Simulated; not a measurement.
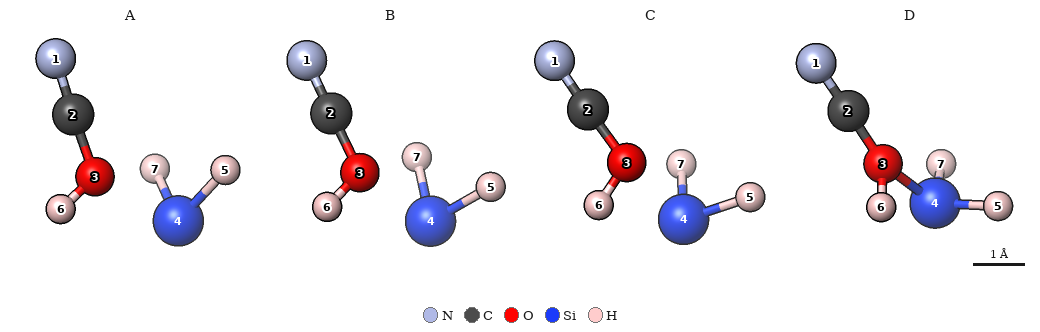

4 geometries from one relaxation of CH3NOSi, in shuffled order. Style: ball-and-stick. Shown from a free direction.

The run was meant to prepare an end point of a later path (hydrogen shift) calculation, from a guessed geometry; whether the relaxed structure still is that end point isn't judged here.

These are results of RKS PBE0-D4/def2-SVP, not measurements. Settings: no spin polarisation; force threshold 0.02 eV/Å; at most 50 steps.

### Put them in the order of the run, from the start to the converged end.

D, C, B, A. They are steps 0, 3, 7, 15, at +232.7 kJ/mol, +18.4 kJ/mol, +1.94 kJ/mol relative to the last. Over 14 accepted moves (15 points after the start) the energy falls by 232.7 kJ/mol. Largest force component: 5.9 eV/Å at the start, 0.0043 eV/Å at the end. The line search rejected the trial step at point 10 of the run, counted from 0. The largest move after the best rigid fit is that of H6, 0.80 Å. Largest moves by element: H 0.80 Å, Si 0.59 Å, N 0.40 Å, O 0.35 Å, C 0.15 Å. Some distances before and after: Si4–H6 1.865 → 2.835 Å, O3–Si4 1.650 → 2.291 Å, C2–Si4 2.745 → 3.250 Å, Si4–H5 1.457 → 1.529 Å. Bonds break: O3–Si4 (1.65 → 2.29 Å). Bond angles that change, for instance: H5–Si4–H7 113.1° → 92.5°, C2–O3–H6 131.0° → 112.6°.

Run time: the PBE0-D4/def2-SVP relaxation behind this (7 atoms in its input) took 39 s of wall time on one thread of Arm Neoverse V2, with a peak memory of 0.16 GiB. Launch command: `dft run input.yaml --threads 1 --pin off --max-ram 2048MiB --backend cpu --events-out ev --progress --plain --runs-dir out`. The host was shared, so the time is rough. The program was a development build.
